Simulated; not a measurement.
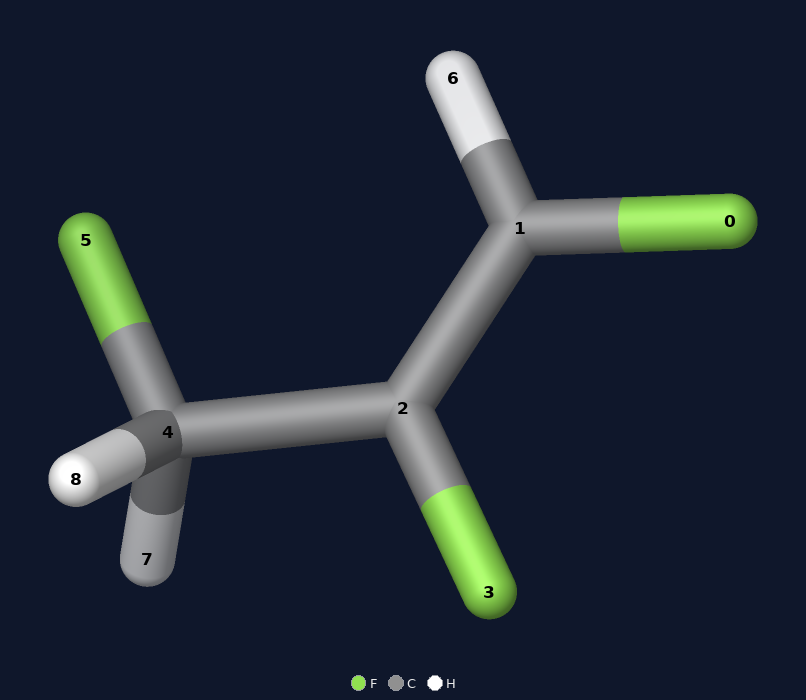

The picture shows the input geometry. Atoms are numbered from 0, in the order of the input.

The calculation was set up as follows.

```yaml
crystal:
  periodic: [false, false, false]
  atoms:
    - {symbol: F, position_ang: [1.670731, -1.667827, -1.018828]}
    - {symbol: C, position_ang: [1.167185, -0.601134, -0.402069]}
    - {symbol: C, position_ang: [-0.133360, -0.443137, -0.232722]}
    - {symbol: F, position_ang: [-1.014780, -1.346143, -0.670996]}
    - {symbol: C, position_ang: [-0.792685, 0.709328, 0.440678]}
    - {symbol: F, position_ang: [0.143551, 1.611632, 0.878150]}
    - {symbol: H, position_ang: [1.894101, 0.118591, -0.055116]}
    - {symbol: H, position_ang: [-1.471259, 1.213575, -0.256435]}
    - {symbol: H, position_ang: [-1.374885, 0.358714, 1.300237]}
basis:
  gaussian: {orbitals: "6-31G*"}
hamiltonian: {xc: {name: revPBE}, dispersion: d4}
md: {timestep: 0.5 fs, n_steps: 20, ensemble: nvt_langevin, temperature: 1500, initial_velocities: maxwell_boltzmann, friction: 0.01, seed: 689}
```

It was started with:

```sh
dft run in.yaml --threads 4 --pin off --events-out ev --progress --plain --max-ram 10444MiB
```

Result (its end):

```
mean field -11304.39774416 eV, -415.4289547018 hartree, gradient 1.6e-5 eV, S^2 0.000000; 1 other end points of the search recorded, 0 dependent functions left out
the calculation of the forces begins
reference -11304.39776469 eV, -415.4289554563 hartree; 24, 24 occupied and 72, 72 virtual orbitals, 1005 factors
md step    20: t =    10.00 fs  T =   885.2 K  F+E_penalty+E_count = -11304.91446596 eV  E_kin = 1.029745 eV  (51 SCF iters, 3 dispersion substeps)
Total energy: -11304.91448650 eV, -415.4479446324 hartree
Atom 0 at     1.709518    -1.690911    -1.000278 Å, force    -0.516556    -0.425504    -0.157127 eV/Å
Atom 1 at     1.185550    -0.596920    -0.392345 Å, force    -1.283572    -0.680533    -0.400951 eV/Å
Atom 2 at    -0.142256    -0.441532    -0.114901 Å, force     0.160306    -1.191715    -1.650073 eV/Å
Atom 3 at    -1.136417    -1.280617    -0.653294 Å, force     1.188911     0.037187     0.765653 eV/Å
Atom 4 at    -0.818544     0.741560     0.479111 Å, force     2.205249    -0.809734    -1.729210 eV/Å
Atom 5 at     0.263419     1.609919     0.757270 Å, force    -1.404492     0.576999     0.160954 eV/Å
Atom 6 at     1.952896     0.137111    -0.354809 Å, force     0.387548     1.056066     0.896745 eV/Å
Atom 7 at    -1.564114     0.977470    -0.295676 Å, force     0.085499     1.374657    -0.041794 eV/Å
Atom 8 at    -1.354060     0.391126     1.311629 Å, force    -0.822894     0.062577     2.155804 eV/Å
Dipole moment:    -0.165940     0.226111     0.121487 e Å
```

The run converged.

Timing: the calculation behind this (9 atoms in its input) took 19 s of wall time on 4 threads of Arm Neoverse V1. The host was shared, so the time is rough. The program was a development build.
